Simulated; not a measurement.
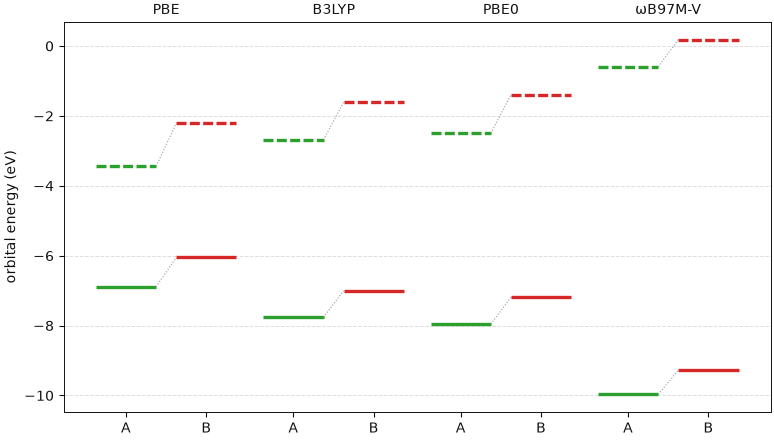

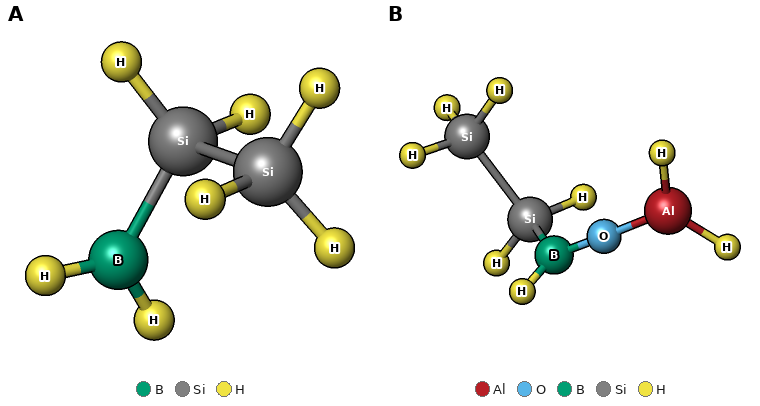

One change: A, BSi₂H₇ (SMILES B[SiH2][SiH3]), becomes B, AlBSi₂H₈O (SMILES [AlH2][O]B[SiH2][SiH3]). H on B is replaced by AlH₂O (bound through O). HOMO (solid) and LUMO (dashed) computed in def2-TZVPP at PBE0-D4/def2-TZVP geometries, both minima by their frequencies, gas phase. Empty levels above zero depend strongly on the basis.

What does the change do to HOMO and LUMO?

PBE: the HOMO rises by 0.84 eV, the LUMO rises by 1.22 eV, and the separation goes from 3.45 to 3.83 eV. B3LYP: the HOMO rises by 0.76 eV, the LUMO rises by 1.07 eV, and the separation goes from 5.08 to 5.39 eV. PBE0: the HOMO rises by 0.77 eV, the LUMO rises by 1.10 eV, and the separation goes from 5.47 to 5.79 eV. ωB97M-V: the HOMO rises by 0.69 eV, the LUMO rises by 0.78 eV, and the separation goes from 9.38 to 9.46 eV.

Do the functionals agree on the effect?

They agree on the direction for both levels; the HOMO shift lies between 0.69 and 0.84 eV and the LUMO shift between 0.78 and 1.22 eV, while the separations themselves differ by up to 5.9 eV between functionals.

Caveats: one conformer of each flexible molecule.
